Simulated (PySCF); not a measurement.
# C2H7AlClFO: the cost of one run

The runs use PySCF 2.14.0, with density-fitted response routines of our own; the level of theory stands in each step. All values are computed, except where a source is named. Atoms count from 0, in the outputs and in this text.

### Step 1. Starting geometry

13 atoms, charge 0, multiplicity 1; geometry from: GFN2-xTB. The atoms were then displaced at random by about 0.01 Å, so the start is not that level's minimum.

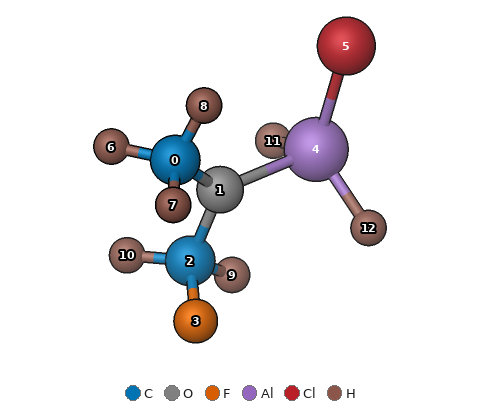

The starting geometry (carbon blue, oxygen grey, fluorine orange, aluminium purple, chlorine red, hydrogen brown), atoms numbered; sticks join atoms by distance.

### Step 2. Geometry optimisation at PBE0-D3(BJ)/def2-SVP

The job: settings as JSON, then the geometry in Å.

```
{"job": {"xc": "PBE0", "basis": "def2-SVP", "d3": "d3bj", "grid": 1, "shake": 0.01, "kind": "geom"}, "charge": 0, "multiplicity": 1}
C     -0.005650     1.524250    -0.095330
O     -0.029740     0.123230    -0.017410
C     -1.291350    -0.460530    -0.079630
F     -1.980540    -0.073100     0.998370
Al     1.368720    -1.216490     0.111080
Cl     3.084200    -0.109880     0.170820
H     -0.455970     1.869340    -1.046770
H     -0.568180     1.984910     0.730290
H      1.014700     1.863710    -0.028840
H     -1.124400    -1.544320    -0.006930
H     -1.842140    -0.163330    -0.959310
H      0.990750    -1.934130    -1.203050
H      0.845430    -1.880560     1.416390
```

Run with:

```bash
OMP_NUM_THREADS=1 python probes_run.py task.json out
```

This one command runs all jobs of the session in turn.

Q: Estimate the wall time and peak memory of this first job on 1 thread of Arm Neoverse V1, shared host.

About 64 s, with a peak of 0.5 GiB.
